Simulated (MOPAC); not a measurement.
## Run report: C2H3FSn (charge +1), geometry relaxation (part 1 of 2)

- system: C2H3FSn, charge +1, multiplicity 2
- method: PM6, unrestricted (MOPAC 23.2.5)

The geometry was optimised with PM6.

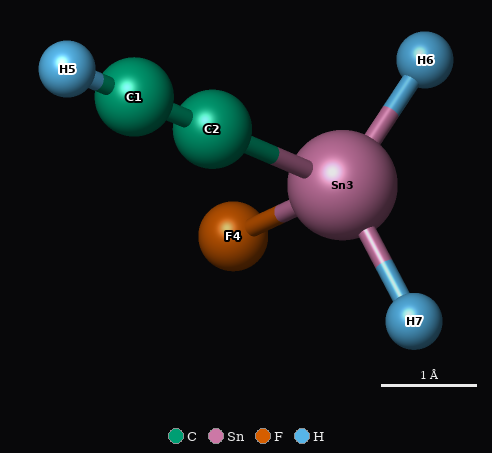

The starting structure (ball-and-stick view, seen at a tilt; atoms are numbered from 1 in the order of the input). Sticks mark near contacts.

## The input (mol.mop)
```
CYCLES=300 UHF GNORM=0.05 DISP DOUBLET CHARGE=1 PM6 AUX(PRECISION=9) THREADS=1
C2H3FSn charge 1

C      0.515947 +1    -2.045522 +1     0.282809 +1
C      0.281879 +1    -0.872665 +1     0.164660 +1
Sn    -0.145586 +1     1.113113 +1    -0.063004 +1
F     -1.651946 +1     1.093639 +1    -1.380901 +1
H      0.719033 +1    -3.054932 +1     0.385999 +1
H     -0.842455 +1     1.743645 +1     1.333008 +1
H      1.092660 +1     1.906332 +1    -0.881296 +1
```

Run as:
```bash
mopac mol.mop
```

## The program's output
```
MOPAC v23.2.5
PM6 CALCULATION RESULTS

 *  PM6        - The PM6 Hamiltonian to be used
 *  DOUBLET    - SPIN STATE DEFINED AS A DOUBLET
 *  UHF        - UNRESTRICTED HARTREE-FOCK CALCULATION
 *
 *
 *
 *                 CHARGE ON SYSTEM = +1
 *
 *
 *
 *  THREADS=1  - MULTI-THREADING NOT USED
 *  CYCLES=    - DO A MAXIMUM OF 300 STEPS
 *  GNORM      - EXIT WHEN GRADIENT NORM DROPS BELOW 0.050
 *  AUX        - OUTPUT AUXILIARY INFORMATION
 *  DISP       - PRINT DISPERSION AND HYDROGEN BOND ENERGIES
CYCLES=300 UHF GNORM=0.05 DISP DOUBLET CHARGE=1 PM6 AUX(PRECISION=9) THREADS=1
 C2H3FSn charge 1

   ATOM   CHEMICAL          X               Y               Z
  NUMBER   SYMBOL      (ANGSTROMS)     (ANGSTROMS)     (ANGSTROMS)

     1       C          0.51594700  *  -2.04552200  *   0.28280900  *
     2       C          0.28187900  *  -0.87266500  *   0.16466000  *
     3      Sn         -0.14558600  *   1.11311300  *  -0.06300400  *
     4       F         -1.65194600  *   1.09363900  *  -1.38090100  *
     5       H          0.71903300  *  -3.05493200  *   0.38599900  *
     6       H         -0.84245500  *   1.74364500  *   1.33300800  *
     7       H          1.09266000  *   1.90633200  *  -0.88129600  *

          CARTESIAN COORDINATES

    NO.       ATOM           X           Y           Z

     1         C          0.5159     -2.0455      0.2828
     2         C          0.2819     -0.8727      0.1647
     3        Sn         -0.1456      1.1131     -0.0630
     4         F         -1.6519      1.0936     -1.3809
     5         H          0.7190     -3.0549      0.3860
     6         H         -0.8425      1.7436      1.3330
     7         H          1.0927      1.9063     -0.8813

           Empirical Formula: C2 H3 Sn F  =     7 atoms

      MOLECULAR POINT GROUP   :   Cs

 DOUBLET STATE CALCULATION

          UHF CALCULATION, NO. OF ALPHA ELECTRONS =   11
                           NO. OF BETA  ELECTRONS =   10

          Geometry optimization using EF

          DIAGONAL MATRIX USED AS START HESSIAN
```

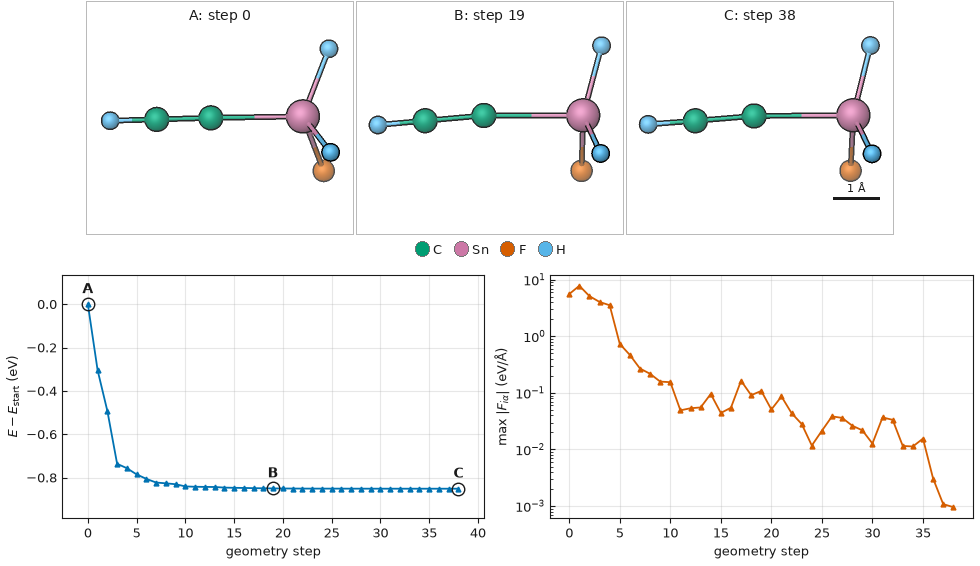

Frames of the relaxation (ball-and-stick view, seen at a tilt) above the curves, on which the letters mark them (steps are counted from 0).

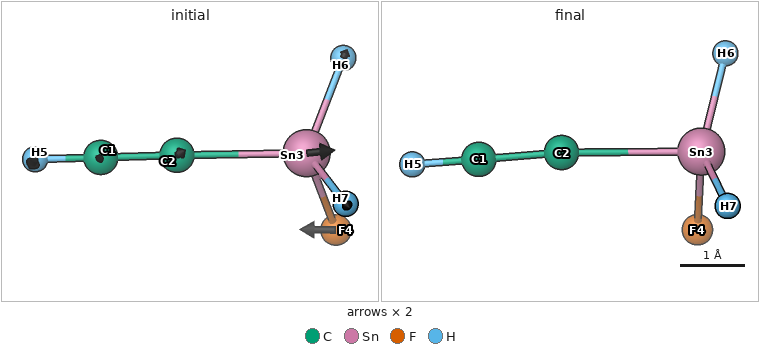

Before (left) and after (right) the relaxation, at one scale (ball-and-stick view, seen at a tilt). The black arrows give the displacements, magnified 2 times. The atom that moves furthest after the best rigid fit is F4 (0.29 Å). Largest moves by element: F 0.29 Å, Sn 0.23 Å, H 0.14 Å, C 0.10 Å. Among the contacts that change: C2–Sn3 2.044 → 2.204 Å, C1–C2 1.202 → 1.312 Å, Sn3–F4 2.002 → 1.973 Å, C1–H5 1.035 → 1.055 Å. Among the angles that change: C2–Sn3–F4 102.8° → 88.5°, H6–Sn3–H7 122.1° → 132.5°, C2–Sn3–H6 111.0° → 103.6°. The energy falls by 0.851 eV in 38 geometry steps. Largest force component: 5.6 eV/Å at the start, 0.00096 eV/Å at the end. (Atoms are counted from 1 in the order of the input.)

```
 CYCLE:     1 TIME:   0.004 TIME LEFT:  2.00D  GRAD.:   188.156 HEAT:  267.7310
 CYCLE:     2 TIME:   0.000 TIME LEFT:  2.00D  GRAD.:   274.071 HEAT:  260.7066
 CYCLE:     3 TIME:   0.004 TIME LEFT:  2.00D  GRAD.:   167.001 HEAT:  256.3778
 CYCLE:     4 TIME:   0.000 TIME LEFT:  2.00D  GRAD.:   129.378 HEAT:  250.7593
 CYCLE:     5 TIME:   0.004 TIME LEFT:  2.00D  GRAD.:   115.241 HEAT:  250.2884
 CYCLE:     6 TIME:   0.000 TIME LEFT:  2.00D  GRAD.:    23.358 HEAT:  249.6291
 CYCLE:     7 TIME:   0.000 TIME LEFT:  2.00D  GRAD.:    14.728 HEAT:  249.1524
 CYCLE:     8 TIME:   0.004 TIME LEFT:  2.00D  GRAD.:     9.893 HEAT:  248.7639
 CYCLE:     9 TIME:   0.000 TIME LEFT:  2.00D  GRAD.:    10.307 HEAT:  248.6795
 CYCLE:    10 TIME:   0.000 TIME LEFT:  2.00D  GRAD.:     7.636 HEAT:  248.5841
 CYCLE:    11 TIME:   0.000 TIME LEFT:  2.00D  GRAD.:     6.185 HEAT:  248.3513
 CYCLE:    12 TIME:   0.004 TIME LEFT:  2.00D  GRAD.:     2.566 HEAT:  248.3143
 CYCLE:    13 TIME:   0.000 TIME LEFT:  2.00D  GRAD.:     2.904 HEAT:  248.3003
 CYCLE:    14 TIME:   0.000 TIME LEFT:  2.00D  GRAD.:     2.563 HEAT:  248.2911
 CYCLE:    15 TIME:   0.000 TIME LEFT:  2.00D  GRAD.:     3.454 HEAT:  248.2252
 CYCLE:    16 TIME:   0.000 TIME LEFT:  2.00D  GRAD.:     2.576 HEAT:  248.2030
 CYCLE:    17 TIME:   0.004 TIME LEFT:  2.00D  GRAD.:     2.493 HEAT:  248.1885
 CYCLE:    18 TIME:   0.000 TIME LEFT:  2.00D  GRAD.:     6.105 HEAT:  248.1666
 CYCLE:    19 TIME:   0.000 TIME LEFT:  2.00D  GRAD.:     3.892 HEAT:  248.1529
 CYCLE:    20 TIME:   0.000 TIME LEFT:  2.00D  GRAD.:     4.143 HEAT:  248.1366
 CYCLE:    21 TIME:   0.000 TIME LEFT:  2.00D  GRAD.:     2.065 HEAT:  248.1313
 CYCLE:    22 TIME:   0.004 TIME LEFT:  2.00D  GRAD.:     2.984 HEAT:  248.1251
 CYCLE:    23 TIME:   0.000 TIME LEFT:  2.00D  GRAD.:     1.586 HEAT:  248.1203
 CYCLE:    24 TIME:   0.000 TIME LEFT:  2.00D  GRAD.:     1.087 HEAT:  248.1181
 CYCLE:    25 TIME:   0.004 TIME LEFT:  2.00D  GRAD.:     0.606 HEAT:  248.1176
 CYCLE:    26 TIME:   0.000 TIME LEFT:  2.00D  GRAD.:     0.952 HEAT:  248.1166
 CYCLE:    27 TIME:   0.004 TIME LEFT:  2.00D  GRAD.:     1.266 HEAT:  248.1155
 CYCLE:    28 TIME:   0.000 TIME LEFT:  2.00D  GRAD.:     1.221 HEAT:  248.1126
 CYCLE:    29 TIME:   0.004 TIME LEFT:  2.00D  GRAD.:     1.215 HEAT:  248.1127
 CYCLE:    30 TIME:   0.000 TIME LEFT:  2.00D  GRAD.:     0.909 HEAT:  248.1104
 CYCLE:    31 TIME:   0.004 TIME LEFT:  2.00D  GRAD.:     0.617 HEAT:  248.1102
 CYCLE:    32 TIME:   0.000 TIME LEFT:  2.00D  GRAD.:     1.165 HEAT:  248.1093
 CYCLE:    33 TIME:   0.004 TIME LEFT:  2.00D  GRAD.:     1.151 HEAT:  248.1087
 CYCLE:    34 TIME:   0.000 TIME LEFT:  2.00D  GRAD.:     0.485 HEAT:  248.1084
 CYCLE:    35 TIME:   0.000 TIME LEFT:  2.00D  GRAD.:     0.390 HEAT:  248.1082
 CYCLE:    36 TIME:   0.004 TIME LEFT:  2.00D  GRAD.:     0.499 HEAT:  248.1081
 CYCLE:    37 TIME:   0.000 TIME LEFT:  2.00D  GRAD.:     0.121 HEAT:  248.1080
 CYCLE:    38 TIME:   0.000 TIME LEFT:  2.00D  GRAD.:     0.055 HEAT:  248.1080
 CYCLE:    39 TIME:   0.004 TIME LEFT:  2.00D  GRAD.:     0.044 HEAT:  248.1080

     GRADIENT =  0.04420 IS LESS THAN CUTOFF =  0.05000

 -------------------------------------------------------------------------------
 CYCLES=300 UHF GNORM=0.05 DISP DOUBLET CHARGE=1 PM6 AUX(PRECISION=9) THREADS=1
 C2H3FSn charge 1

     GEOMETRY OPTIMISED USING EIGENVECTOR FOLLOWING (EF).
     SCF FIELD WAS ACHIEVED

                              PM6 CALCULATION

          FINAL HEAT OF FORMATION =        248.10798 KCAL/MOL =    1038.08379 KJ/MOL

          TOTAL ENERGY            =     -18874.16482 KCAL/MOL = ELECTRONIC ENERGY + CORE-CORE REPULSION
          ENERGY OF ATOMS         =      19121.57845 KCAL/MOL
                              SUM =        247.41362 KCAL/MOL
          DISPERSION ENERGY       =          0.00000 KCAL/MOL
                              SUM =        247.41362 KCAL/MOL = FINAL HEAT OF FORMATION

     *    WARNING - An energy term is incorrect or missing!

     *    FINAL HEAT OF FORMATION     =    248.10798 KCAL/MOL
     *    SUM OF CONTRIBUTIONS TO HoF =    247.41362 KCAL/MOL
     *                     DIFFERENCE =      0.69436 KCAL/MOL

          TOTAL ENERGY            =       -818.46125 EV
          ELECTRONIC ENERGY       =      -1804.29329 EV
          CORE-CORE REPULSION     =        985.83204 EV
          COSMO AREA              =        125.33 SQUARE ANGSTROMS
          COSMO VOLUME            =        113.81 CUBIC ANGSTROMS

          GRADIENT NORM           =          0.04420          =       0.01671 PER ATOM
          IONIZATION POTENTIAL    =         16.759328 EV
          ALPHA SOMO LUMO (EV)    =        -16.798 -6.040
          BETA  SOMO LUMO (EV)    =        -16.759 -8.808
          NO. OF ALPHA ELECTRONS  =         11
          NO. OF BETA  ELECTRONS  =         10
          MOLECULAR WEIGHT        =        164.7341         POINT GROUP:  Cs

          MOLECULAR DIMENSIONS (Angstroms)

            Atom       Atom       Distance
            H     6    H     5     5.25031
            H     7    F     4     2.96701
            H     5    H     7     2.39621

          SCF CALCULATIONS        =         44

          WALL-CLOCK TIME         =      0.055 SECONDS
          COMPUTATION TIME        =      0.051 SECONDS

   ATOM   CHEMICAL          X               Y               Z
  NUMBER   SYMBOL      (ANGSTROMS)     (ANGSTROMS)     (ANGSTROMS)

     1       C          0.44116917  *  -2.16436691  *   0.20842913  *
     2       C          0.29256153  *  -0.86092960  *   0.17539436  *
     3      Sn         -0.15099513  *   1.28517232  *  -0.05486089  *
     4       F         -1.57309654  *   0.79990691  *  -1.33415589  *
     5       H          0.57064756  *  -3.21037764  *   0.24315509  *
     6       H         -0.84472346  *   1.70698735  *   1.41874145  *
     7       H          1.18094155  *   1.87631447  *  -0.89579142  *

                             CARTESIAN COORDINATES

   1    C        0.441169166    -2.164366908     0.208429135
   2    C        0.292561534    -0.860929597     0.175394363
   3   Sn       -0.150995130     1.285172325    -0.054860891
   4    F       -1.573096543     0.799906912    -1.334155888
   5    H        0.570647557    -3.210377644     0.243155087
   6    H       -0.844723459     1.706987352     1.418741446
   7    H        1.180941546     1.876314466    -0.895791419

           Empirical Formula: C2 H3 Sn F  =     7 atoms

      MOLECULAR POINT GROUP   :   Cs

          ALPHA EIGENVALUES
 -41.92999 -31.88769 -25.32483 -22.30258 -18.91127 -18.79028 -18.11318 -18.02730
 -17.58852 -16.94584 -16.79806  -6.03988  -5.43636  -4.32873  -3.48538  -2.13868
  -1.42935  -0.47417   0.04793

           BETA EIGENVALUES
 -41.93382 -31.35702 -25.10312 -22.18951 -18.80013 -18.69816 -17.91907 -17.41294
 -16.90873 -16.75933  -8.80764  -5.15132  -4.55647  -4.25909  -3.46887  -2.11605
  -1.30584  -0.43697   0.18754

              NET ATOMIC CHARGES AND DIPOLE CONTRIBUTIONS

  ATOM NO.   TYPE          CHARGE      No. of ELECS.   s-Pop       p-Pop
    1          C           0.100084        3.8999     1.25196     2.64795
    2          C          -0.006337        4.0063     1.45960     2.54674
    3         Sn           1.132682        2.8673     1.23391     1.63340
    4          F          -0.486773        7.4868     1.97854     5.50823
    5          H           0.241870        0.7581     0.75813
    6          H           0.009257        0.9907     0.99074
    7          H           0.009217        0.9908     0.99078
 DIPOLE           X         Y         Z       TOTAL
 POINT-CHG.     4.848    -3.305     3.994     7.098
 HYBRID        -0.333    -1.689    -0.415     1.771
 SUM            4.515    -4.994     3.579     7.625

          ATOMIC ORBITAL ELECTRON POPULATIONS

     Atom    s        px        py        pz
    1  C   1.25196   0.83661   1.04339   0.76795
    2  C   1.45960   0.74278   1.12993   0.67404
    3 Sn   1.23391   0.58993   0.39264   0.65083
    4  F   1.97854   1.75434   1.95380   1.80009
    5  H   0.75813
    6  H   0.99074
    7  H   0.99078

                    (SZ)    =    0.500000
                    (S**2)  =    0.751726

          ATOMIC ORBITAL SPIN POPULATIONS

    Atom   Total    s     px     py     pz
         Atomic
    1  C  0.6045  0.009  0.256  0.013  0.327
    2  C  0.4109  0.003  0.170  0.005  0.233
    3 Sn -0.0167 -0.003 -0.002 -0.009 -0.002
    4  F -0.0015 -0.000 -0.001 -0.000 -0.001
    5  H -0.0171 -0.017
    6  H  0.0100  0.010
    7  H  0.0099  0.010

 *                    *
 * JOB ENDED NORMALLY *
 *                    *

 TOTAL JOB TIME:             0.06 SECONDS

 == MOPAC DONE ==
```

## Trajectory as extended XYZ (Å, eV, eV/Å), 30 of the 39 frames kept, from step=0 to step=38
```
7
Properties=species:S:1:pos:R:3:forces:R:3 step=0 energy=11.60991
C     0.5159   -2.0455    0.2828    1.0870  -5.5915   0.5379
C     0.2819   -0.8727    0.1647   -1.0316   5.0920  -0.5262
Sn   -0.1456    1.1131   -0.0630   -0.9554   1.9297  -0.6928
F    -1.6519    1.0936   -1.3809    0.4371  -0.3113   0.3592
H     0.7190   -3.0549    0.3860    0.1650  -0.8600   0.0808
H    -0.8425    1.7436    1.3330   -0.0339  -0.1448   0.3298
H     1.0927    1.9063   -0.8813    0.3318  -0.1141  -0.0886
7
Properties=species:S:1:pos:R:3:forces:R:3 step=1 energy=11.30531
C     0.5267   -2.1213    0.2893   -1.5522   7.8312  -0.8369
C     0.2723   -0.8138    0.1567    1.4904  -7.7592   0.7874
Sn   -0.1496    1.1228   -0.0657   -0.8123   2.7183  -0.4774
F    -1.6442    1.0871   -1.3746    0.1683  -0.3074   0.1255
H     0.7205   -3.0674    0.3864    0.4377  -2.2159   0.2273
H    -0.8425    1.7401    1.3387   -0.0239  -0.1561   0.2616
H     1.0967    1.9036   -0.8812    0.2920  -0.1109  -0.0876
7
Properties=species:S:1:pos:R:3:forces:R:3 step=3 energy=10.87395
C     0.5206   -2.1575    0.2717    0.7680  -4.0543   0.4465
C     0.2746   -0.8880    0.1604   -0.6635   3.5400  -0.3605
Sn   -0.1574    1.1941   -0.0658   -0.3216   0.8584  -0.1754
F    -1.6287    1.0348   -1.3699   -0.0177  -0.2307  -0.0089
H     0.7290   -3.1877    0.4018   -0.0293   0.0154  -0.0747
H    -0.8397    1.7136    1.3724   -0.0640  -0.0840   0.2869
H     1.1166    1.8849   -0.9014    0.3282  -0.0449  -0.1139
7
Properties=species:S:1:pos:R:3:forces:R:3 step=4 energy=10.85353
C     0.5224   -2.1717    0.2726   -0.6331   3.1769  -0.2048
C     0.2729   -0.8800    0.1593    0.7075  -3.5438   0.2677
Sn   -0.1580    1.1975   -0.0660   -0.3086   0.9491  -0.1490
F    -1.6279    1.0325   -1.3694   -0.0367  -0.2302  -0.0254
H     0.7290   -3.1904    0.4012    0.0177  -0.2169  -0.0427
H    -0.8399    1.7125    1.3750   -0.0542  -0.0870   0.2583
H     1.1189    1.8841   -0.9020    0.3075  -0.0480  -0.1040
7
Properties=species:S:1:pos:R:3:forces:R:3 step=5 energy=10.82494
C     0.5211   -2.1739    0.2726    0.0606  -0.3659   0.1004
C     0.2745   -0.8916    0.1587   -0.0147   0.1838  -0.0551
Sn   -0.1589    1.2047   -0.0662   -0.2579   0.7349  -0.0893
F    -1.6267    1.0273   -1.3690   -0.0436  -0.2148  -0.0284
H     0.7288   -3.1946    0.3995    0.0060  -0.1836  -0.0433
H    -0.8403    1.7100    1.3811   -0.0314  -0.0995   0.2038
H     1.1231    1.8823   -0.9038    0.2811  -0.0549  -0.0882
```
